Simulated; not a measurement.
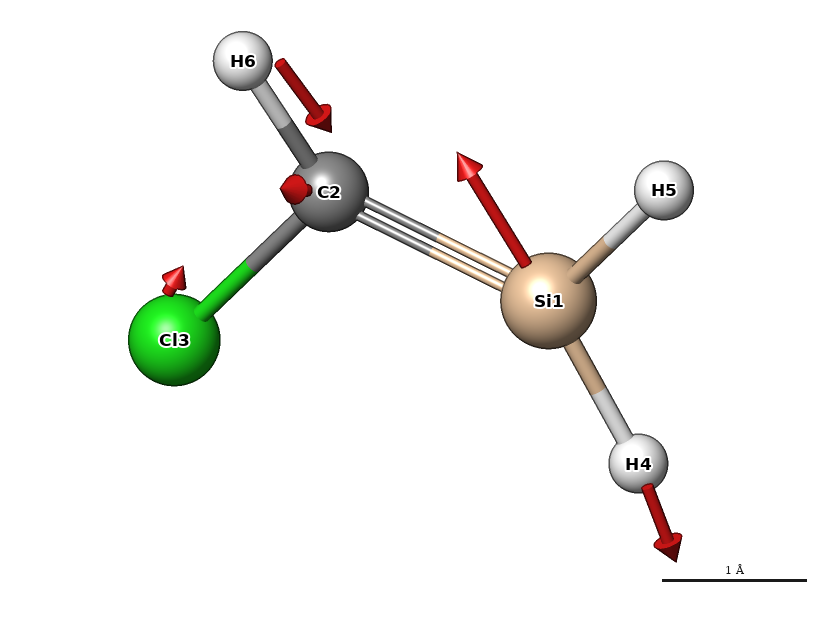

Arrows show the forces on the atoms, 0.2 Å of arrow for 1 eV/Å; forces under a tenth of the largest aren't drawn. Level of theory: r2SCAN-D4/def2-TZVPP.

Q: On which atom is the force largest, and how large is it?

A: On Si1: 4.80 eV/Å.

Q: Which bond do the forces act along most?

A: Si1–H4, now 1.348 Å: the forces push its atoms apart, so a first step downhill lengthens it.

List the force components in the frame of the picture (x right, y up, z towards the viewer), in eV/Å.

```tsv
atom	Fx	Fy	Fz
Si1	−2.43	3.96	1.20
C2	−0.98	0.07	1.35
Cl3	0.55	0.97	0.53
H4	1.02	−2.67	−1.30
H5	0.02	0.12	−0.04
H6	1.82	−2.45	−1.74
```

Time and hardware: the r2SCAN-D4/def2-TZVPP run behind this (6 atoms in its input) took 1.6 s on 4 threads (processor not recorded). The program was a development build.
